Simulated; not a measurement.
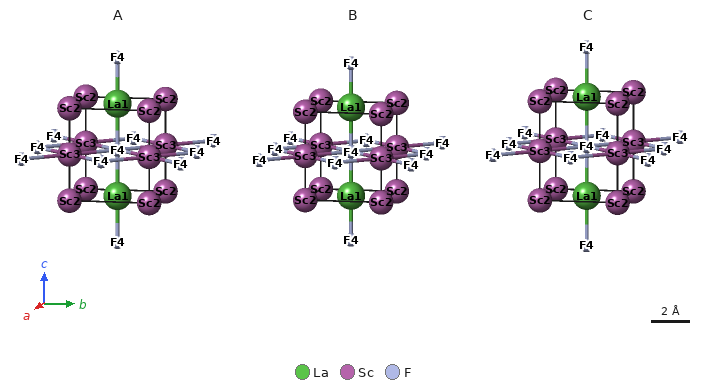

3 geometries from one relaxation of solid LaSc2F (a generated structure, set up in P4/mmm) (coarse preliminary run), in shuffled order. The picture is a ball-and-stick view of the cell of the calculation, seen slightly off an axis.

These are results of DFT PBE, scalar-relativistic, plane waves, PAW, not measurements. Settings: plane-wave cutoff 420 eV; k-point mesh 4 × 4 × 4; occupations gaussian; smearing width 0.1 eV; no spin polarisation; cell and atoms relaxed; force threshold 0.04 eV/Å; at most 70 steps.

Put them in the order of the run, from the start to the converged end.

B, A, C. They are steps 0, 1, 7, at +135 meV per atom, +37.2 meV per atom relative to the last. The energy falls by 135 meV per atom in 5 accepted moves (7 points after the start). All forces vanish by symmetry, so only the cell relaxes. The pressure goes from 9.56 to 0.18 GPa. The SCF was repeated twice at an unchanged geometry on a basis and grid sized afresh for the cell, which shifted the energy by 10.7 meV per atom at most. No atom moves by more than 0.005 Å relative to the cell. The drawn cell changes as follows: a = b 4.180 → 4.273 Å (+2.2 %), c 4.815 → 5.402 Å (+12.2 %); the volume changes by +17.3 %. Among the contacts that change: La1–F4 2.407 → 2.701 Å, Sc2–Sc3 2.407 → 2.701 Å, La1–Sc2 2.956 → 3.022 Å, Sc3–F4 2.956 → 3.022 Å. The space group stays P4/mmm (No. 123).

Limits of the set-up: the k-point mesh is coarse for a cell with partly filled bands.

The PBE cell relaxation behind this (4 atoms in its input) took 28 s of wall time on one thread of Arm Neoverse V1, with a peak memory of 0.39 GiB. The command was `dft run input.yaml --threads 1 --pin off --max-ram 2560MiB --backend cpu --events-out ev --progress --plain --runs-dir out`. The host was shared, so the time is rough. The program was a development build.
